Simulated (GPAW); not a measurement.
# Eigenchannels: CN in line between two Ga chains

The transmission of CN in line between two Ga chains is taken apart here into eigenchannels, independent ways through the junction (PBE in GPAW, DZP basis). They are numbered by size at each energy, so that one number can stand for different waves at different energies. Both spins are treated alike.

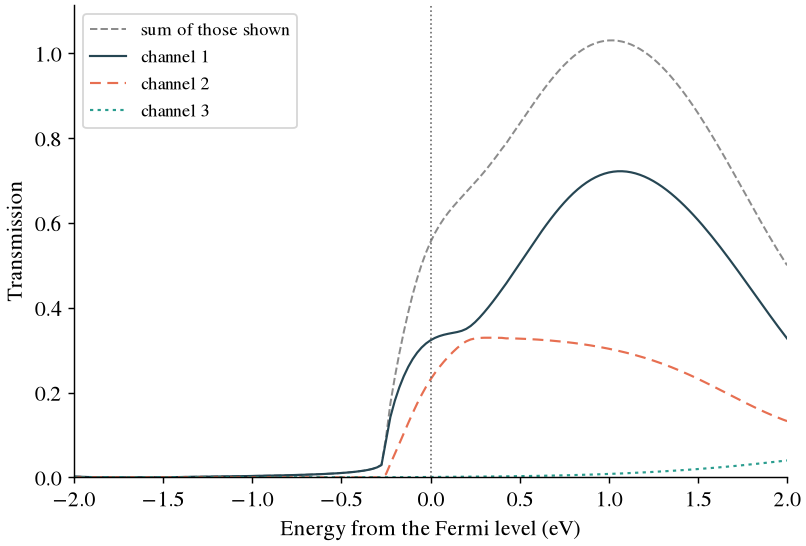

At the Fermi level channel 1, channel 2 and channel 3 pass 0.32, 0.23 and 0.00 of an electron wave for each spin. In this window channel 2 passes more than a tenth only from −0.15 eV on. The leads are straight, evenly spaced chains, which a free chain of such atoms needn't be. Between the leads the chain isn't straight: an atom stands 1.0 Å off the axis.

Unless a measurement is named, the values are calculated.

The run (GPAW, transmission, PBE, LCAO, Ga12CN, 14 atoms, k-mesh 1×1×3, basis dzp, transverse mesh 1×1) took 2.3 min on 1 thread of Intel Xeon Platinum 8559C (Emerald Rapids), shared host.
